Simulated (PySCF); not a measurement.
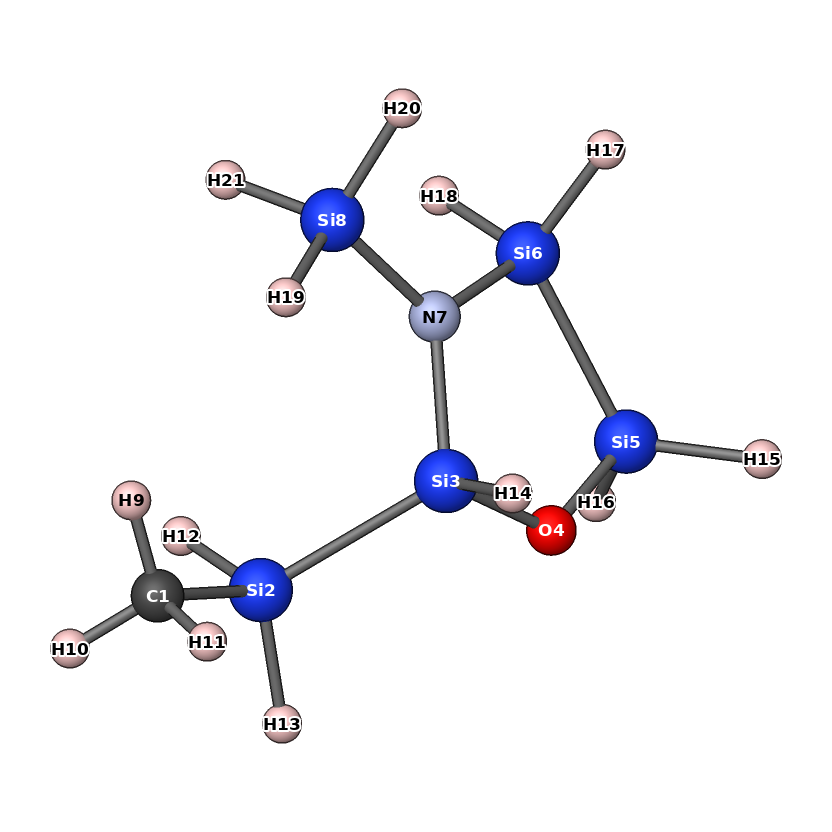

The questions are on ESP-fitted charges. The computed structure is the end point of a GFN2-xTB optimisation. No frequency run is at hand to confirm it as a minimum. Level of theory: PBE0/pcSseg-1, gas phase (PySCF 2.14.0).

> Which atom carries the highest charge (most positive or least negative)?

Si8 (0.50 e).

> And the lowest?

C1 (−0.54 e).

List the ESP-fitted charges.

```csv
atom,value (e)
C1,−0.54
Si2,0.44
Si3,0.37
O4,−0.43
Si5,0.45
Si6,0.29
N7,−0.47
Si8,0.50
H9,0.12
H10,0.15
H11,0.13
H12,−0.12
H13,−0.12
H14,−0.07
H15,−0.09
H16,−0.10
H17,−0.08
H18,−0.09
H19,−0.11
H20,−0.10
H21,−0.11
```

The geometry is semi-empirical. Around Si such bond lengths and angles can be off by a tenth of an ångström or more and by several degrees, and values that hang on the shape move with them.

Time and hardware: the PBE0/pcSseg-1 NMR shielding run behind this (21 atoms in its input) needed 73 s of wall time on one thread of Arm Neoverse V1, with a peak memory of 1 GiB. The host was shared with other jobs, which can slow a run.
